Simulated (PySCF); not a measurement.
Geometry relaxation of Si2H5Cl

- system: Si2H5Cl
- method: RKS PBE0-D4/def2-TZVP, density fitting (PySCF 2.14.0)

The geometry is a transition state displaced along its imaginary mode. The reaction was set up to form Si1–Cl3 and to break Si1–Si2 and Si2–Cl3 (atoms counted from 1 in the order of the input); sticks are drawn by distance alone.

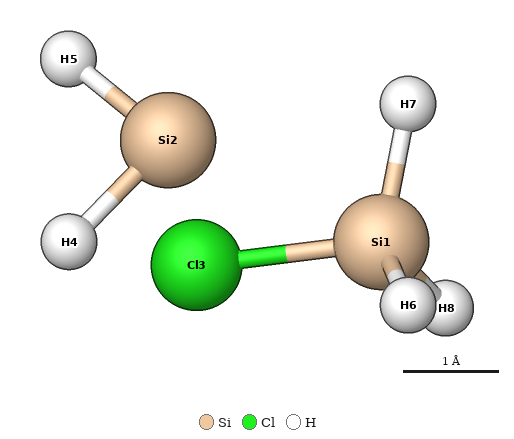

Figure 1. The input geometry (ball-and-stick view, seen at a tilt; atoms are numbered from 1 in the order of the input).

Input file
```python
import json, numpy as np
from pyscf import gto, scf, dft, mp, cc
EV, BOHR = 27.211386245988, 0.529177210903
mol = gto.M(atom="""
Si -0.348496 -0.351941 1.279647
Si -0.109863 0.823131 -1.511553
Cl 1.094671 -0.833368 -0.017201
H -0.007977 -0.238392 -2.637884
H 1.276412 1.429643 -1.839203
H -1.646961 -0.739998 0.679760
H -0.212542 1.089802 1.582036
H -0.045344 -1.178977 2.464498
""", basis="def2-tzvp", charge=0, spin=0, max_memory=8670, verbose=0)
def mean_field(mol, dm=None):
    mf = dft.RKS(mol, xc="pbe0").density_fit()
    mf.conv_tol = 1e-9; mf.grids.level = 4
    mf.kernel(dm0=dm)
    if not mf.converged: mf = mf.newton().run(mf.mo_coeff, mf.mo_occ)
    assert mf.converged
    return mf
def d4(mol):
    from pyscf.dispersion.dftd4 import DFTD4Dispersion
    real = gto.M(atom=[(mol.atom_pure_symbol(i), mol.atom_coord(i)) for i in range(8)], unit='B', charge=mol.charge, spin=None, basis='def2-svp', verbose=0)
    r = DFTD4Dispersion(real, xc="pbe0", atm=True).get_dispersion(grad=True); return r["energy"], r["gradient"]
def energy_and_gradient(mol, dm=None):
    mf = mean_field(mol, dm); e, g = d4(mol)
    return mf, (mf.e_tot + e) * EV, (mf.nuc_grad_method().kernel()[:8] + g) * EV / BOHR
out = {}
# rational-function steps on a BFGS-updated Hessian; the first Hessian (eV/A^2) comes from GFN2-xTB
H = np.load("h0.npy"); x = mol.atom_coords(unit="A").ravel(); dm = old = None; trust = 0.2; steps = []
for it in range(90):
    mol.set_geom_(x.reshape(-1, 3), unit="A"); mf, e, g = energy_and_gradient(mol, dm); g = g.ravel(); dm = mf.make_rdm1()
    print(f"relax step {it + 1}: E = {e:.6f} eV, largest force component {abs(g).max():.4f} eV/A", flush=True); steps.append([e, x.reshape(-1, 3).tolist(), (-g).reshape(-1, 3).tolist()])
    if abs(g).max() < 0.008: out['converged'] = True; break
    if old is not None:
        s, z = x - old[0], g - old[1]
        if s @ z > 1e-8: H = H + np.outer(z, z) / (s @ z) - np.outer(H @ s, H @ s) / (s @ H @ s)
        trust = max(0.03, trust / 2) if e > old[2] + 1e-4 else min(0.35, trust * 1.3)
    w, V = np.linalg.eigh(H); w = np.maximum(abs(w), 0.08); f = V.T @ g; M = np.diag(np.append(w, 0.0)); M[-1, :-1] = M[:-1, -1] = f
    dx = V @ (-f / (w - np.linalg.eigvalsh(M)[0])); big = np.linalg.norm(dx.reshape(-1, 3), axis=1).max(); dx *= min(1, trust / big)
    old = (x, g, e); x = x + dx
out.update(energy=e, forces=steps[-1][2], positions=steps[-1][1], steps=steps)
out['s2'] = mf.spin_square()[0]; out['nelec'] = mol.nelec
print(f"Total energy {out['energy']:.6f} eV, <S^2> {out['s2']:.4f}")
json.dump(out, open("out.json", "w"), default=float)
```

Machine: 4 threads of Arm Neoverse N1, 23 GiB of memory available, shared host.

Launch command:
```bash
OMP_NUM_THREADS=4 python run.py
```

Output
```
relax step 1: E = -28348.367407 eV, largest force component 1.3995 eV/A
relax step 2: E = -28348.492568 eV, largest force component 0.3006 eV/A
relax step 3: E = -28348.480782 eV, largest force component 0.3595 eV/A
relax step 4: E = -28348.495216 eV, largest force component 0.2462 eV/A
relax step 5: E = -28348.501180 eV, largest force component 0.1283 eV/A
relax step 6: E = -28348.504477 eV, largest force component 0.0484 eV/A
relax step 7: E = -28348.504673 eV, largest force component 0.0293 eV/A
relax step 8: E = -28348.504727 eV, largest force component 0.0017 eV/A
```

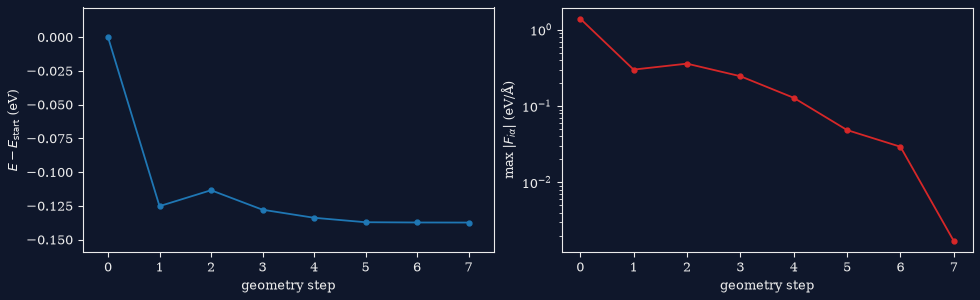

Figure 2. Progress of the relaxation, step by step (the first geometry is step 0 here and step 1 in the log).

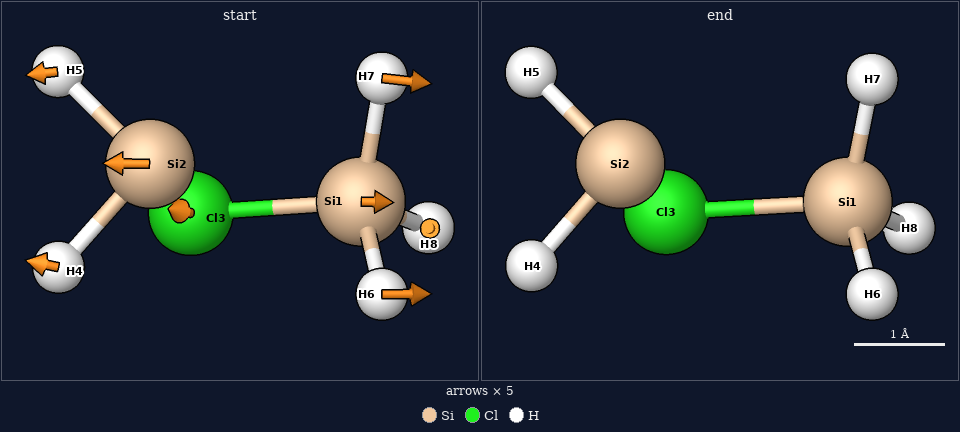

Figure 3. Before (left) and after (right) the relaxation, at one scale (ball-and-stick view, seen at a tilt). The orange arrows give the displacements, magnified 5 times. The largest moves after the best rigid fit, 0.12 Å, are those of H6 and H7. Largest moves by element: H 0.12 Å, Si 0.11 Å, Cl 0.09 Å. Among the contacts that change: Si1–Cl3 1.999 → 2.103 Å, Si2–H4 1.551 → 1.518 Å, Si1–H8 1.476 → 1.484 Å, Si1–H6 1.482 → 1.474 Å. After 7 geometry steps the energy has fallen by 0.137 eV. Largest force component: 1.4 eV/Å at the start, 0.0017 eV/Å at the end. (Atoms are counted from 1 in the order of the input.)

```
Total energy -28348.504727 eV, <S^2> 0.0000
```

Trajectory as extended XYZ (Å, eV, eV/Å), 8 frames, from step=1 to step=8
```
8
Properties=species:S:1:pos:R:3:forces:R:3 step=1 energy=-28348.36741
Si   -0.3485   -0.3519    1.2796   -1.3995   0.5026   1.0734
Si   -0.1099    0.8231   -1.5116    0.5953  -0.2252  -0.5654
Cl    1.0947   -0.8334   -0.0172    1.3237  -0.3640  -1.3608
H    -0.0080   -0.2384   -2.6379   -0.0765   0.3169   0.3127
H     1.2764    1.4296   -1.8392   -0.3819  -0.1215   0.0952
H    -1.6470   -0.7400    0.6798    0.0495   0.0495   0.1545
H    -0.2125    1.0898    1.5820   -0.0938  -0.0812   0.0868
H    -0.0453   -1.1790    2.4645   -0.0167  -0.0771   0.2039
8
Properties=species:S:1:pos:R:3:forces:R:3 step=2 energy=-28348.49257
Si   -0.3902   -0.3445    1.3280    0.1701  -0.0392  -0.1509
Si   -0.0381    0.7887   -1.5581   -0.3006   0.1988   0.1491
Cl    1.1012   -0.7941   -0.1147   -0.0551  -0.0791   0.2459
H     0.0114   -0.2227   -2.6664    0.0383  -0.1608  -0.1929
H     1.2879    1.4231   -1.8734    0.1979   0.0666  -0.0661
H    -1.6838   -0.7363    0.7481   -0.0510  -0.0271   0.0181
H    -0.2621    1.0861    1.6478   -0.0066   0.0254   0.0423
H    -0.0263   -1.2003    2.4894    0.0069   0.0151  -0.0453
8
Properties=species:S:1:pos:R:3:forces:R:3 step=3 energy=-28348.48078
Si   -0.3862   -0.3864    1.4090   -0.0120   0.1815  -0.3595
Si   -0.0462    0.8595   -1.6857    0.0429  -0.0952   0.0979
Cl    1.0709   -0.8061   -0.0557   -0.1306   0.1135  -0.0131
H     0.0487   -0.2053   -2.7744    0.0490   0.0387   0.0842
H     1.3328    1.4438   -1.9720   -0.0367  -0.0850   0.0201
H    -1.6913   -0.7324    0.8141    0.0026  -0.0898   0.0595
H    -0.2935    1.0577    1.6980    0.0560  -0.0284   0.0843
H    -0.0347   -1.2328    2.5692    0.0285  -0.0353   0.0265
8
Properties=species:S:1:pos:R:3:forces:R:3 step=4 energy=-28348.49522
Si   -0.3888   -0.3398    1.3166    0.0395  -0.1343   0.1881
Si   -0.0575    0.8154   -1.5731    0.2462  -0.1497  -0.1660
Cl    1.1140   -0.8301   -0.0725   -0.0916   0.1145  -0.0870
H     0.0198   -0.2167   -2.7016   -0.0382   0.1241   0.1492
H     1.3039    1.4287   -1.8996   -0.1442  -0.0408   0.0528
H    -1.6962   -0.7538    0.7724    0.0288   0.0627  -0.0358
H    -0.2615    1.0850    1.6763   -0.0270  -0.0022  -0.0713
H    -0.0335   -1.1912    2.4848   -0.0136   0.0257  -0.0296
8
Properties=species:S:1:pos:R:3:forces:R:3 step=5 energy=-28348.50118
Si   -0.3932   -0.3454    1.3347   -0.0201   0.0113   0.0159
Si   -0.0389    0.8018   -1.5838   -0.1283   0.1279   0.0064
Cl    1.0791   -0.7809   -0.1036    0.0803  -0.1008   0.0708
H     0.0356   -0.2327   -2.6833    0.0107  -0.0616  -0.0753
H     1.3123    1.4115   -1.8880    0.0600   0.0253  -0.0230
H    -1.6976   -0.7384    0.7735   -0.0072  -0.0107   0.0027
H    -0.2807    1.0854    1.6683    0.0028   0.0037   0.0114
H    -0.0173   -1.2038    2.4872    0.0016   0.0049  -0.0086
8
Properties=species:S:1:pos:R:3:forces:R:3 step=6 energy=-28348.50448
Si   -0.3932   -0.3518    1.3480    0.0031   0.0061  -0.0157
Si   -0.0440    0.8188   -1.6092   -0.0283  -0.0001   0.0484
Cl    1.0822   -0.7971   -0.0828   -0.0079   0.0170  -0.0197
H     0.0410   -0.2260   -2.7053    0.0109  -0.0200  -0.0188
H     1.3168    1.4183   -1.9080    0.0276   0.0008  -0.0067
H    -1.6968   -0.7426    0.7826   -0.0080  -0.0053   0.0024
H    -0.2814    1.0807    1.6757    0.0010   0.0049   0.0058
H    -0.0263   -1.2037    2.5063    0.0015  -0.0036   0.0046
8
Properties=species:S:1:pos:R:3:forces:R:3 step=7 energy=-28348.50467
Si   -0.3934   -0.3508    1.3460   -0.0032   0.0015  -0.0011
Si   -0.0459    0.8175   -1.6035    0.0258  -0.0105  -0.0293
Cl    1.0806   -0.7932   -0.0879   -0.0040   0.0011   0.0043
H     0.0413   -0.2282   -2.7038   -0.0028   0.0203   0.0219
H     1.3182    1.4168   -1.9047   -0.0224  -0.0090   0.0058
H    -1.6988   -0.7436    0.7847    0.0040  -0.0012   0.0012
H    -0.2829    1.0814    1.6774    0.0021  -0.0030  -0.0008
H    -0.0225   -1.2043    2.5025    0.0005   0.0007  -0.0017
8
Properties=species:S:1:pos:R:3:forces:R:3 step=8 energy=-28348.50473
Si   -0.3942   -0.3503    1.3458   -0.0005  -0.0012   0.0016
Si   -0.0450    0.8167   -1.6035   -0.0003   0.0017   0.0002
Cl    1.0802   -0.7936   -0.0870    0.0006  -0.0002  -0.0003
H     0.0419   -0.2280   -2.7019    0.0001  -0.0012  -0.0013
H     1.3176    1.4157   -1.9035    0.0004   0.0000   0.0001
H    -1.6989   -0.7442    0.7843    0.0002   0.0005   0.0007
H    -0.2828    1.0818    1.6767   -0.0006  -0.0001  -0.0003
H    -0.0233   -1.2033    2.5028   -0.0001   0.0004  -0.0004
```

Key numbers

```csv
quantity,value
outcome,converged
total energy,−28348.5047 eV
largest force (length of the vector) at the end,0.002 eV/Å
wall time,80 s (CPU time 4.7 min)
peak memory,1.3 GiB
```
